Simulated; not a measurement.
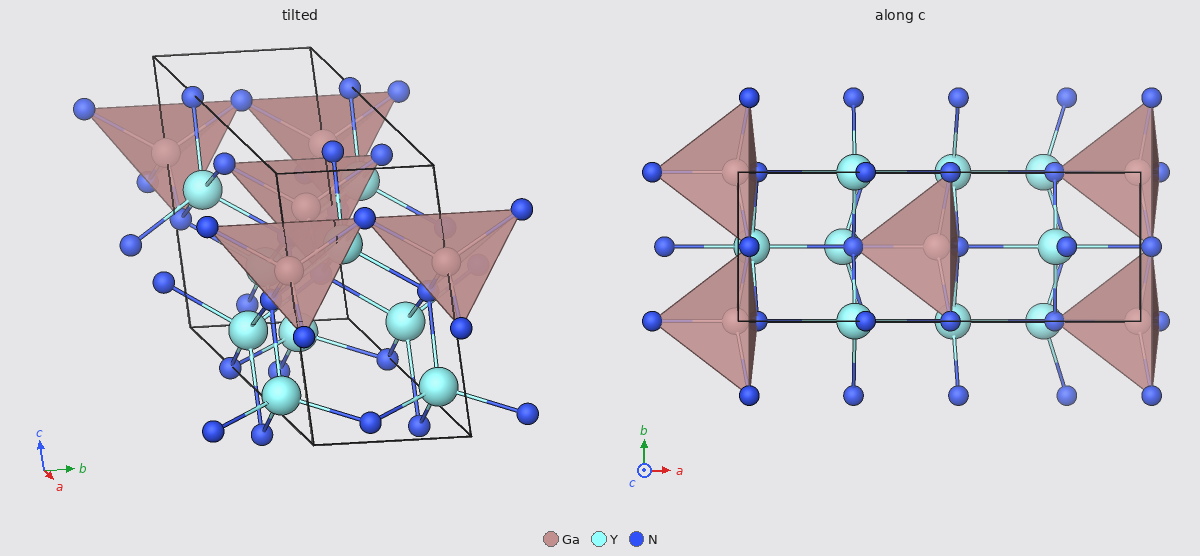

We look at a polyhedral model of the crystal slightly off an axis and along the c axis. The edges of the conventional unit cell are marked. A few atoms beyond the faces are included.

Y3GaN4, space group Cm (No. 8), a = 12.153 Å, b = 3.753 Å, c = 6.721 Å, α = 90.00°, β = 123.47°, γ = 90.00°. The model was built from a structure type filled with these elements by a generator (whether the compound takes this form wasn't checked). Earlier steps of the study, as a rule a relaxation of our own, may have changed the cell and positions, so they can lie some per cent off the listed ones. It was run through an electronic-structure code as a DFT input.

This one geometry was computed with an electronic-structure code (DFT, plane waves, PAW) at five levels of theory: r2SCAN, PBE, HSE06, PBE0 and PBE with spin-orbit coupling. It was relaxed beforehand with r2SCAN.

Q: Which level gives the highest pressure at this volume, and what does that say about its equilibrium volume?

A: Highest: PBE (1.7 GPa) and PBE with spin-orbit coupling (1.7 GPa), which points to the largest equilibrium volume. Lowest, with the smallest volume: HSE06 (-1.0 GPa) and PBE0 (-1.0 GPa). Levels within 0.5 GPa of each other can't be told apart.

Q: How does the band gap change with the level of theory?

A: PBE: a gap of 1.08 eV, direct; PBE with spin-orbit coupling: a gap of 1.08 eV, direct; r2SCAN: a gap of 1.42 eV, direct; HSE06: a gap of 2.07 eV, direct; PBE0: a gap of 2.73 eV, direct.

Q: Collect the results in a table.

A:
| level | cutoff (eV) | k-mesh of the run's cell | gap (eV) | pressure (GPa) |
| --- | --- | --- | --- | --- |
| r2SCAN | 500 | 8×8×6 | 1.42 | 0.0 |
| PBE | 420 | 8×8×6 | 1.08 | 1.7 |
| HSE06 | 420 | 4×4×4 | 2.07 | -1.0 |
| PBE0 | 420 | 4×4×4 | 2.73 | -1.0 |
| PBE with spin-orbit coupling | 420 | 8×8×6 | 1.08 | 1.7 |

Gaps are taken on the k-mesh, the band path or extra points of each run.

Time and hardware: 5 timed runs behind this (inputs of 8 atoms) took 23 s to 2.9 min of wall time each (median 2.2 min), on 4 threads of Arm Neoverse V2. For example: PBE band structure, 23 s; r2SCAN single point, 41 s; HSE06 single point, 2.7 min; PBE0 single point, 2.9 min. Launch command: `dft run input.yaml --threads 4 --pin off --max-ram 6451MiB --backend cpu --events-out ev --progress --plain --runs-dir out`. The times give a sense of scale, and aren't a controlled comparison. The hosts were shared with other jobs. The program was a development build.
